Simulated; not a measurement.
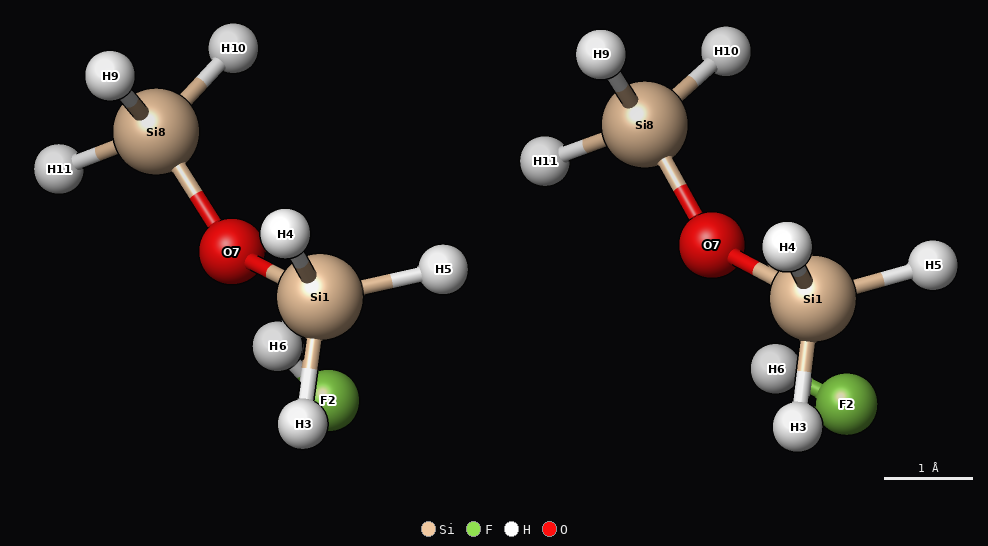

Two geometries of Si2H7OF, drawn at one scale. One is the start of a relaxation, the other its converged end. Style: ball-and-stick. Shown from a free direction.

The calculation used RKS B3LYP-D4/def2-SVP. (no spin polarisation; force threshold 0.03 eV/Å; at most 50 steps)

Which geometry has the lower energy?

Answer. The left one is the relaxed one. The run was meant to prepare an end point of a later path (reaction) calculation, from a guessed geometry; whether the relaxed structure still is that end point isn't judged here. After 6 accepted moves (7 points after the start) the energy has fallen by 3.81 kcal/mol. The largest force component goes from 1.1 to 0.0073 eV/Å. The line search rejected the trial step at point 3 of the run, counted from 0. The largest move after the best rigid fit is that of H6, 0.36 Å. By element the largest moves are H 0.36 Å, F 0.33 Å, O 0.22 Å, Si 0.11 Å. Near-neighbour distances that change, for instance: Si1–O7 1.730 → 1.691 Å, F2–H6 0.912 → 0.940 Å, O7–Si8 1.665 → 1.681 Å. Bond angles that change, for instance: Si1–O7–Si8 143.9° → 138.3°, O7–Si8–H9 111.3° → 109.2°. The run took 20 s on 2 threads of Arm Neoverse V1 (shared host), peak memory 0.2 GiB.

Limits of the set-up: the start holds two separate molecules, 2.3 Å apart at their closest, whose relative position is a soft coordinate.
